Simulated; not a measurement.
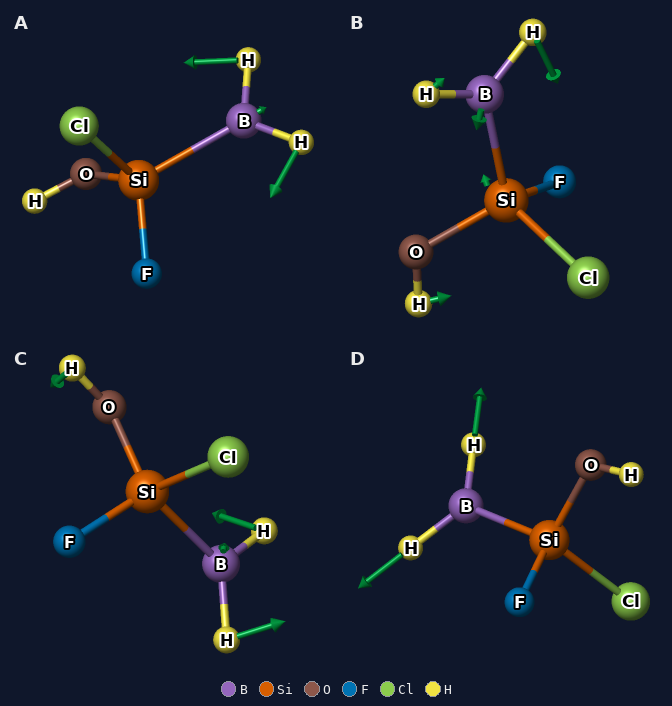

4 normal modes of one molecule or complex, as arrows. Harmonic vibrations computed with RKS PBE0-D4/def2-TZVP at a stationary point of the same level.

Match the panels to the wavenumbers 193 cm⁻¹, 661 cm⁻¹, 1167 cm⁻¹, 2610 cm⁻¹.

A: 1167 cm⁻¹, angle bending
B: 661 cm⁻¹
C: 193 cm⁻¹
D: 2610 cm⁻¹, in-phase stretching of 2 B–H bonds

The PBE0-D4/def2-TZVP vibrational analysis behind this (8 atoms in its input) needed 2.4 min on 2 threads of Arm Neoverse V2. The host was shared, so the time is rough. The program was a development build.
